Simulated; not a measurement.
# Electroresistance of NbB2/GaN/NbC

Wanted: the change of resistance of NbB2/GaN/NbC with the barrier's polarity. The lower electrode is NbB2 AlB2(0001), the upper one NbC rock salt(111); the barrier is GaN zinc blende(111) (whole bilayers). In the first transport cell, after relaxation, the nearest pair of electrode and barrier is Nb–N at 2.09 Å, along the normal, at the lower face and Nb–Ga at 3.07 Å, at a slant, at the upper one. All share a net of side 3.11 Å, which strains the lower electrode by +0.0 %, the upper one by -2.3 % and the barrier by -3.3 %, against typed lattice constants near PBE's. The first steps treat the bulk electrodes alone.

Method: PBE DFT, plane waves, PAW files, in the first sound run; inputs show where later runs differ.

## (1) The structure

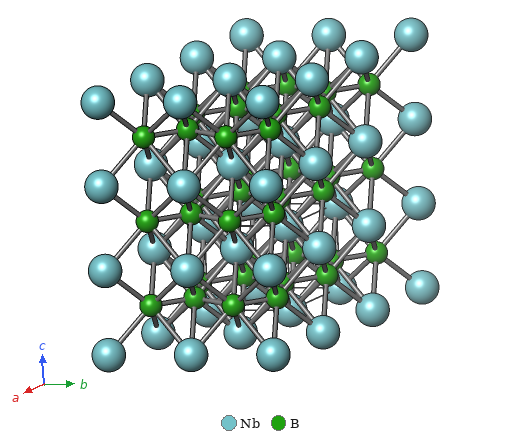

The cell as given, slightly off an axis (niobium teal, boron green). 3×2×3 cells are drawn. Some periodic images of atoms are drawn too.

## (2) Layer spacing of the electrode, 3 atoms, electrode NbB2 AlB2(0001)

The electrode is held to the junction's net and relaxed along the normal; its spacing is used for the ideal lead layers.

File input.yaml:

```yaml
crystal:
  lattice:
    - [3.11, 0.0, 0.0]
    - [-1.555, 2.6933390058, 0.0]
    - [0.0, 0.0, 3.32]
  atoms:
    - { symbol: Nb, position: [0.0, 0.0, 0.0] }
    - { symbol: B, position: [0.3333333333, 0.6666666667, 0.5] }
    - { symbol: B, position: [0.6666666667, 0.3333333333, 0.5] }
kpoints:
  mp_grid: { grid: [12, 12, 9] }
scf:
  occupations: { method: fermi_dirac, width: 0.1 }
  max_iter: 150
hamiltonian:
  xc: pbe
relax:
  f_tol: 0.01
  max_steps: 40
  cell: { fix: [a, b, angles] }
```

On the command line:

```console
dft run input.yaml --threads 4 --pin off --max-ram 12288MiB --backend cpu --events-out ev --progress --plain --runs-dir out
```

Numbers of over 12 decimals in the logs are rounded to 6 here.

The program printed:

```text
Engine: dft, x86_64-unknown-linux-gnu
Pseudopotentials: kind: paw
Pseudopotential: Nb, paw, valence charge 13, recommended cutoff 420 eV (normal), Nb.paw
Pseudopotential: B, paw, valence charge 3, recommended cutoff 420 eV (normal), B.paw
Functional definition: PBE
  parameter kappa = 0.804
  parameter beta = 0.066725
  exchange = pbe_x(kappa = kappa, mu = beta*pi^2/3)
  correlation = pbe_c(beta = beta)
Crystal: 3 atoms, lattice volume = 27.809 Å³
Basis set: ecut = 420 eV, 551 PW (Γ), exchange–correlation on 48×48×48 points (8 copies of the dense FFT grid, shifted against one another)
Bands: 14, of which v1, the nominal top of the filled ones, is band 10 counted from 1 (9 counted from 0)
Symmetry: 24 space group operations
Space group: P6/mmm (ITA 191), of the structure as read, at distance tolerance 3.0e-5 Å
k-points: 95 of 1296
Non-local potential: Nb, projectors of the file, l = 0: 3, l = 1: 2, l = 2: 2, l = 3: 1
Non-local potential: B, projectors of the file, l = 0: 2, l = 1: 2, l = 2: 1
PAW form: soft (Blöchl's): semilocal exchange-correlation on the pseudo side does not see the compensation charge
PAW one-centre angular grid: Nb, 590 points (default); XC on 64 Gauss nodes
PAW one-centre angular grid: B, 110 points (default); XC on 64 Gauss nodes
Initial density: superposition of atomic densities (neutral atoms: chi_scale 0, normalization atom), corrected by the library's trained network
Initial wavefunctions: pseudopotential atomic-orbital guess
Functional: x = pbe(κ = 0.804, μ = 0.219515), c = pbe(β = 0.066725)
SCF iter   1: F=—  HF=-4866.324179 eV  |F-HF|=—  |Δ(HF+E_count)|=         —  Δρ=1.37e-3  dr2=2.77e-4  ethr=1.77e-3  ⟨swp⟩=5.2  Hψ=7071  notcnv=0
preconditioner: auto → none  [metal: Δε(μ)=0.024 eV  Ē_g=9.309 eV  σ=0.100 eV  W_gap=0.06  n_scr=8 (ndim 8)  ℏωp=23.4 eV  f_vac=0.000  D(μ)=1.06/eV (n_scr^D=8)  sad-step TF]
SCF iter   2: F=—  HF=-4866.323962 eV  |F-HF|=—  |Δ(HF+E_count)|=   2.17e-4  Δρ=7.97e-4  dr2=1.23e-4  ethr=1.46e-6  ⟨swp⟩=2.0  Hψ=2465  notcnv=0
SCF iter   3: F=—  HF=-4866.323971 eV  |F-HF|=—  |Δ(HF+E_count)|=   9.35e-6  Δρ=2.72e-4  dr2=1.28e-5  ethr=6.45e-7  ⟨swp⟩=2.0  Hψ=2147  notcnv=0
SCF iter   4: F=—  HF=-4866.323967 eV  |F-HF|=—  |Δ(HF+E_count)|=   4.15e-6  Δρ=8.94e-5  dr2=1.05e-6  ethr=6.71e-8  ⟨swp⟩=2.1  Hψ=2140  notcnv=0
SCF iter   5: F=—  HF=-4866.323967 eV  |F-HF|=—  |Δ(HF+E_count)|=   3.59e-7  Δρ=2.74e-5  dr2=1.24e-7  ethr=5.53e-9  ⟨swp⟩=2.0  Hψ=2240  notcnv=0
SCF iter   6: F=-4866.323967 eV  HF=-4866.323967 eV  |F-HF|=6.18e-9  |Δ(HF+E_count)|=   5.33e-8  Δρ=8.08e-6  dr2=8.79e-9  ethr=5.26e-10  ⟨swp⟩=4.0  Hψ=3893  notcnv=0
SCF 1 converged in 6 iterations: F = -4866.323967 eV  dr2 = 8.79e-9
  greatest PAW one-centre occupation: 0.998 electrons in one spin orbital (limit 2), on the Nb atom at site 0 (counted from 0), in its partial waves of l = 0
relax step   1: F+E_penalty+E_count = -4866.32396687 eV  Δ(F+E_penalty+E_count) = +0.000e0 eV  max|allowed force component| = 4.564e-16 eV/Å  Δτ_max = 0.0000 Å  P = +0.435 GPa  Ω = 27.809 Å³  fix = [a, b, alpha, beta, gamma]  reactions: a +0.001, b +0.001 GPa  (6 SCF iters, dr2 threshold 1.00e-7 eV, accepted)
Crystal: 3 atoms, lattice volume = 27.918 Å³
Initial density: handed on by an earlier stage of this run
Initial wavefunctions: those handed on with the density
iter 1 solved again at ethr=9.75e-7 eV; its pass at ethr=3.10e-3 eV (dr2=1.85e-4 eV) is discarded
SCF iter   1: F=—  HF=-4866.324181 eV  |F-HF|=—  |Δ(HF+E_count)|=         —  Δρ=6.07e-4  dr2=1.97e-4  ethr=9.75e-7  ⟨swp⟩=2.0  Hψ=8211  notcnv=0
preconditioner: auto → none  [metal: Δε(μ)=0.027 eV  Ē_g=9.274 eV  σ=0.100 eV  W_gap=0.07  n_scr=8 (ndim 8)  ℏωp=23.3 eV  f_vac=0.000  D(μ)=1.06/eV (n_scr^D=8)]
SCF iter   2: F=—  HF=-4866.324136 eV  |F-HF|=—  |Δ(HF+E_count)|=   4.55e-5  Δρ=2.38e-4  dr2=2.21e-5  ethr=9.75e-7  ⟨swp⟩=2.2  Hψ=1669  notcnv=0
SCF iter   3: F=—  HF=-4866.324130 eV  |F-HF|=—  |Δ(HF+E_count)|=   5.26e-6  Δρ=5.62e-5  dr2=7.38e-7  ethr=1.17e-7  ⟨swp⟩=2.1  Hψ=1594  notcnv=0
iter 4 did not close the SCF: its close was put off for the readings that it lacked (scf_convergence_deferred on its scf_iter line)
SCF iter   4: F=-4866.324130 eV  HF=-4866.324130 eV  |F-HF|=9.42e-10  |Δ(HF+E_count)|=   9.72e-8  Δρ=9.53e-6  dr2=1.16e-8  ethr=3.88e-9  ⟨swp⟩=2.2  Hψ=1816  notcnv=0
iter 5 did not close the SCF: its close was put off for the readings that it lacked (scf_convergence_deferred on its scf_iter line)
SCF iter   5: F=-4866.324130 eV  HF=-4866.324130 eV  |F-HF|=7.00e-11  |Δ(HF+E_count)|=   2.34e-9  Δρ=1.39e-6  dr2=2.87e-10  ethr=6.08e-11  ⟨swp⟩=2.3  Hψ=2165  notcnv=0
SCF iter   6: F=-4866.324130 eV  HF=-4866.324130 eV  |F-HF|=1.82e-12  |Δ(HF+E_count)|=  5.09e-11  Δρ=1.75e-7  dr2=5.86e-12  ethr=1.51e-12  ⟨swp⟩=1.0  Hψ=3681  notcnv=0
SCF 2 converged in 6 iterations: F = -4866.324130 eV  dr2 = 5.86e-12
relax step   2: F+E_penalty+E_count = -4866.32413019 eV  Δ(F+E_penalty+E_count) = -1.633e-4 eV  max|allowed force component| = 1.419e-16 eV/Å  Δτ_max = 0.0000 Å  P = -0.617 GPa  Ω = 27.918 Å³  energy of the carried Pulay correction = -1.349e-4 eV  fix = [a, b, alpha, beta, gamma]  reactions: a -0.717, b -0.717 GPa  (6 SCF iters, dr2 threshold 3.00e-7 eV, accepted)
Crystal: 3 atoms, lattice volume = 27.891 Å³
iter 1 solved again at ethr=5.80e-8 eV; its pass at ethr=3.10e-3 eV (dr2=1.10e-5 eV) is discarded
SCF iter   1: F=—  HF=-4866.324200 eV  |F-HF|=—  |Δ(HF+E_count)|=         —  Δρ=1.47e-4  dr2=1.15e-5  ethr=5.80e-8  ⟨swp⟩=2.0  Hψ=8103  notcnv=0
preconditioner: auto → none  [metal: Δε(μ)=0.025 eV  Ē_g=9.286 eV  σ=0.100 eV  W_gap=0.06  n_scr=8 (ndim 8)  ℏωp=23.3 eV  f_vac=0.000  D(μ)=1.06/eV (n_scr^D=8)]
SCF iter   2: F=—  HF=-4866.324197 eV  |F-HF|=—  |Δ(HF+E_count)|=   2.52e-6  Δρ=5.77e-5  dr2=1.29e-6  ethr=5.80e-8  ⟨swp⟩=2.2  Hψ=1659  notcnv=0
iter 3 did not close the SCF: its close was put off for the readings that it lacked (scf_convergence_deferred on its scf_iter line)
SCF iter   3: F=-4866.324197 eV  HF=-4866.324197 eV  |F-HF|=2.17e-8  |Δ(HF+E_count)|=   3.10e-7  Δρ=1.36e-5  dr2=4.36e-8  ethr=6.80e-9  ⟨swp⟩=2.1  Hψ=1592  notcnv=0
iter 4 did not close the SCF: its close was put off for the readings that it lacked (scf_convergence_deferred on its scf_iter line)
SCF iter   4: F=-4866.324197 eV  HF=-4866.324197 eV  |F-HF|=5.28e-11  |Δ(HF+E_count)|=   6.05e-9  Δρ=2.30e-6  dr2=6.70e-10  ethr=2.30e-10  ⟨swp⟩=2.2  Hψ=1811  notcnv=0
iter 5 did not close the SCF: its close was put off for the readings that it lacked (scf_convergence_deferred on its scf_iter line)
SCF iter   5: F=-4866.324197 eV  HF=-4866.324197 eV  |F-HF|=6.37e-12  |Δ(HF+E_count)|=  1.44e-10  Δρ=3.36e-7  dr2=1.69e-11  ethr=3.53e-12  ⟨swp⟩=2.3  Hψ=2182  notcnv=0
SCF iter   6: F=-4866.324197 eV  HF=-4866.324197 eV  |F-HF|=9.09e-13  |Δ(HF+E_count)|=    0.00e0  Δρ=4.22e-8  dr2=3.62e-13  ethr=1.00e-12  ⟨swp⟩=1.0  Hψ=3040  notcnv=0
SCF 3 converged in 6 iterations: F = -4866.324197 eV  dr2 = 3.62e-13
relax step   3: F+E_penalty+E_count = -4866.32419712 eV  Δ(F+E_penalty+E_count) = -6.693e-5 eV  max|allowed force component| = 1.234e-17 eV/Å  Δτ_max = 0.0000 Å  P = -0.365 GPa  Ω = 27.891 Å³  energy of the carried Pulay correction = -1.023e-4 eV  fix = [a, b, alpha, beta, gamma]  reactions: a -0.545, b -0.545 GPa  (6 SCF iters, dr2 threshold 3.00e-7 eV, accepted)
Initial wavefunctions: pseudopotential atomic-orbital guess (no wavefunctions were taken with the density)
iter 1 solved again at ethr=2.17e-8 eV; its pass at ethr=3.10e-3 eV (dr2=4.12e-6 eV) is discarded
SCF iter   1: F=—  HF=-4866.324307 eV  |F-HF|=—  |Δ(HF+E_count)|=         —  Δρ=1.77e-5  dr2=4.20e-9  ethr=2.17e-8  ⟨swp⟩=3.0  Hψ=10652  notcnv=0
preconditioner: auto → none  [metal: Δε(μ)=0.026 eV  Ē_g=9.285 eV  σ=0.100 eV  W_gap=0.06  n_scr=8 (ndim 8)  ℏωp=23.3 eV  f_vac=0.000  D(μ)=1.06/eV (n_scr^D=8)]
SCF iter   2: F=—  HF=-4866.324308 eV  |F-HF|=—  |Δ(HF+E_count)|=   4.29e-7  Δρ=8.91e-6  dr2=1.04e-9  ethr=2.21e-11  ⟨swp⟩=2.1  Hψ=2206  notcnv=0
iter 3 did not close the SCF: its close was put off for the readings that it lacked (scf_convergence_deferred on its scf_iter line)
SCF iter   3: F=-4866.324308 eV  HF=-4866.324308 eV  |F-HF|=9.09e-12  |Δ(HF+E_count)|=   2.89e-8  Δρ=3.22e-7  dr2=2.43e-11  ethr=5.47e-12  ⟨swp⟩=2.0  Hψ=1871  notcnv=0
iter 4 did not close the SCF: its close was put off for the readings that it lacked (scf_convergence_deferred on its scf_iter line)
SCF iter   4: F=-4866.324308 eV  HF=-4866.324308 eV  |F-HF|=0.00e0  |Δ(HF+E_count)|=  1.82e-12  Δρ=6.37e-8  dr2=6.01e-13  ethr=1.00e-12  ⟨swp⟩=1.0  Hψ=1330  notcnv=0
iter 5 did not close the SCF: its close was put off for the readings that it lacked (scf_convergence_deferred on its scf_iter line)
SCF iter   5: F=-4866.324308 eV  HF=-4866.324308 eV  |F-HF|=9.09e-13  |Δ(HF+E_count)|=    0.00e0  Δρ=2.56e-8  dr2=3.82e-14  ethr=1.00e-12  ⟨swp⟩=1.0  Hψ=1330  notcnv=0
iter 6 did not close the SCF: its close was put off for the readings that it lacked (scf_convergence_deferred on its scf_iter line)
SCF iter   6: F=-4866.324308 eV  HF=-4866.324308 eV  |F-HF|=9.09e-13  |Δ(HF+E_count)|=    0.00e0  Δρ=8.03e-9  dr2=5.66e-15  ethr=1.00e-12  ⟨swp⟩=1.0  Hψ=1330  notcnv=0
SCF iter   7: F=-4866.324308 eV  HF=-4866.324308 eV  |F-HF|=0.00e0  |Δ(HF+E_count)|=    0.00e0  Δρ=1.91e-9  dr2=3.15e-16  ethr=1.00e-12  ⟨swp⟩=2.0  Hψ=3813  notcnv=0
SCF 4 converged in 7 iterations: F = -4866.324308 eV  dr2 = 3.15e-16
relax step   4: F+E_penalty+E_count = -4866.32430767 eV  Δ(F+E_penalty+E_count) = -1.105e-4 eV  max|allowed force component| = 3.701e-17 eV/Å  Δτ_max = 0.0000 Å  P = -0.360 GPa  Ω = 27.891 Å³  fix = [a, b, alpha, beta, gamma]  reactions: a -0.542, b -0.542 GPa  stress off target by 5.64e-3 GPa on what of the cell is left free  SCF on the basis re-selected at this cell (its energy is not comparable with the rows above)  (7 SCF iters)
basis re-selected at this cell: Δ(F+E_penalty+E_count) = -1.105e-4 eV, ΔP = +0.005 GPa vs the last step (what re-selecting the basis moved, of the pressure what is left beyond the Pulay correction that the steps carried, after the strain that the cell walked since its last selection, with what the two solves' SCF thresholds leave and, on support functions, any second-order correction that the steps lacked; it is no m [...]
SCF converged after 7 iterations
Free energy (F): -4866.324308 eV
Harris-Foulkes:  -4866.324308 eV  (|F-HF|=0.00e0)
Internal energy: -4866.290566 eV  (E = F + TS)
E sigma→0 (E₀):  -4866.307437 eV
Entropy (-TS):   -0.033742 eV (-11.247 meV/atom)
Fermi energy:    18.310920 eV
--- Per-component energies (eV) ---
  E_band       = -21.804333
  E_kinetic    = 496.840556
  E_local      = -712.526110  (includes V_loc(G=0)·N_el)
  E_nonlocal   = 140.497190
  E_hartree    = 229.288944
  E_xc         = -242.436182
  E_vxc        = -292.846198  (∫ρ·V_xc dr)
  E_paw        = -3230.285917  (= ΣΔE_a)
  E_vpaw       = -112.347661  (= ΣTr[D̂ρ^β])
  E_aug_tail   = 0.000003  (compensation charges beyond the density's cutoff)
  E_ewald      = -1547.669049
  E_smearing   = -0.033742  (= −TS)
  E_closure    = 0.000000  (closes the sum)
  Σ components = -4866.324308   (vs F -4866.324308, Δ=0.00e0)
--- Forces (eV/Å), atoms counted from 1 ---
  atom   1  Nb     0.00000000    -0.00000000     0.00000000
  atom   2  B      0.00000000     0.00000000     0.00000000
  atom   3  B      0.00000000     0.00000000     0.00000000
  max |Σ_I F_I| component: 5.55e-17 eV/Å
--- Stress (GPa, compression-positive) ---
       -0.542258       0.000000       0.000000
       -0.000000      -0.542258       0.000000
        0.000000       0.000000       0.005635
  P = ⅓ Tr σ = -0.3596 GPa (-3.596 kbar)
--- Relaxed structure (3 steps of the walk, 3 accepted, 1 SCFs on fresh bases) ---
  F+E_penalty+E_count = -4866.32430767 eV   max|allowed force component| = 3.701e-17 eV/Å   (the final SCF, on the basis selected at the relaxed cell)
  cell:  # Å, volume = 27.8915 Å³
    - [3.110000, 0, 0.0]
    - [-1.555000, 2.693339, 0.0]
    - [0.0, 0.0, 3.329814]
  atoms:
    - { symbol: Nb, position: [0, 0, 0.0] }
    - { symbol: B, position: [0.333333, 0.666667, 0.500000] }
    - { symbol: B, position: [0.666667, 0.333333, 0.500000] }
```

Run time: 1.4 s. Hardware: 4 threads of Intel Xeon 6975P-C (Granite Rapids), shared host; peak memory 0.42 GiB; 4.4 s of CPU time.

Step by step:

```
step  energy less that of the first step (eV)  largest force component (eV/Å)  pressure (GPa)  volume (Å³)
   1                                   0.0000                          0.0000            0.43        27.81
   2                                  -0.0002                          0.0000           -0.62        27.92
   3                                  -0.0002                          0.0000           -0.36        27.89
  4*                                  -0.0003                          0.0000           -0.36        27.89
```

Relaxation steps marked * repeat the geometry before them on a plane-wave basis chosen anew for their cell, so energy and pressure can jump there.

The run keeps the 24 symmetry operations that it works with, so distortions that break them were not tested.

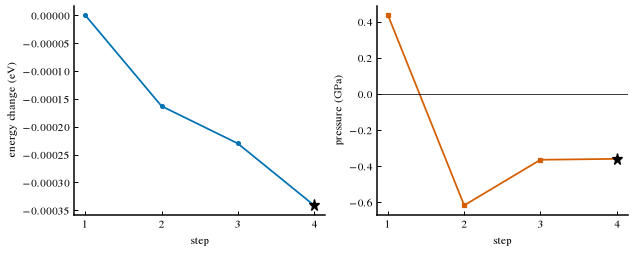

Energy and pressure along the relaxation. Stars mark steps on a basis chosen anew.

```
conventional cell, symmetrised  before  after  change
                         a (Å)   3.110  3.110  +0.0 %
                         b (Å)   3.110  3.110  +0.0 %
                         c (Å)   3.320  3.330  +0.3 %
              volume (Å³/atom)    9.27   9.30  +0.3 %
```

Final coordinates:

```xyz
3
Lattice="3.1100 0.0000 0.0000 -1.5550 2.6933 0.0000 0.0000 0.0000 3.3298" Properties=species:S:1:pos:R:3 pbc="T T T"
Nb    0.0000    0.0000    0.0000
B     0.0000    1.7956    1.6649
B     1.5550    0.8978    1.6649
```

This step gave:

- free energy: -4866.3243 eV
- Fermi energy: 18.31 eV
- pressure: -0.3596 GPa

The cell grew by 0.3 % in volume.

[end of part 1 of 7]

[Logs are printed without paths, hosts, clocks, repeated set-up lines and the standing remarks that a program may print on its own settings, such as how far it seeks lower states.]

[Hosts, paths, dates, database ids (printed as entryN), source tags and the programs' standing remarks are cut or masked in the printed files.]
